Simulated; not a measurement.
# Into the barrier: Au/MgO/Au

The density of states of Au/MgO/Au, layer by layer along the current (PBE). Dotted lines bound the barrier, the dashed one is the Fermi level; the scale's end colour stands for higher values too. The parts are Au fcc (001) sqrt2 x sqrt2, MgO rock salt (001) sqrt2 x sqrt2 and Au fcc (001) sqrt2 x sqrt2. To fit on one net, parts of the stack are strained in the plane by up to 2.2 %. Spin–orbit coupling is left out. The stack stands between vacuum, so its outermost layers are free surfaces.

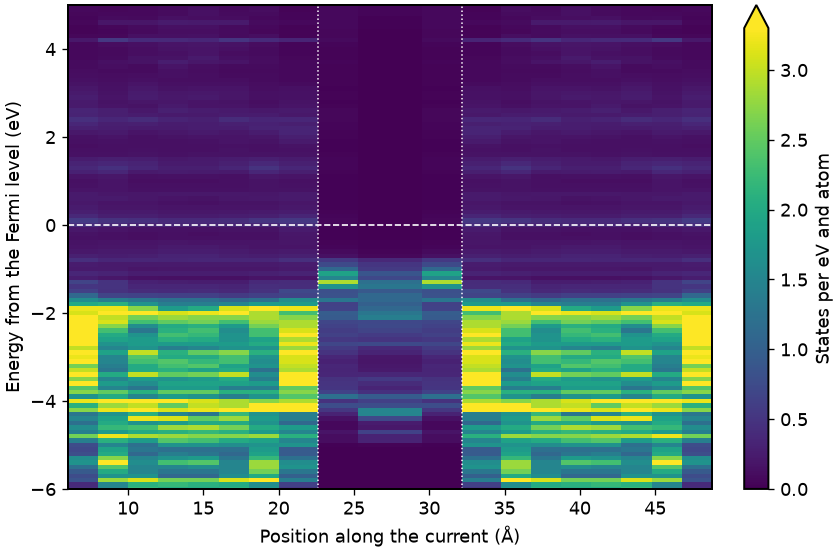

Within 0.15 eV of the Fermi level the layers inside both electrodes have about 0.30 states per eV and atom; the barrier's first layer has 0.043 (Mg/O), its last one 0.043 (Mg/O), and those between them about 0.0082. States of a metal reach a little way into an insulator beside it; here few of them are left in the middle.

Unless a measurement is named, the values are calculated.

Run time: 30 s on 1 × NVIDIA GB200 (shared by up to 2 runs) with 8 threads of Arm Neoverse V2, shared host (SCF, transmission and DOS, PBE, MgAu4O, 48 atoms, k-mesh 6×6×1, cutoff 420 eV).
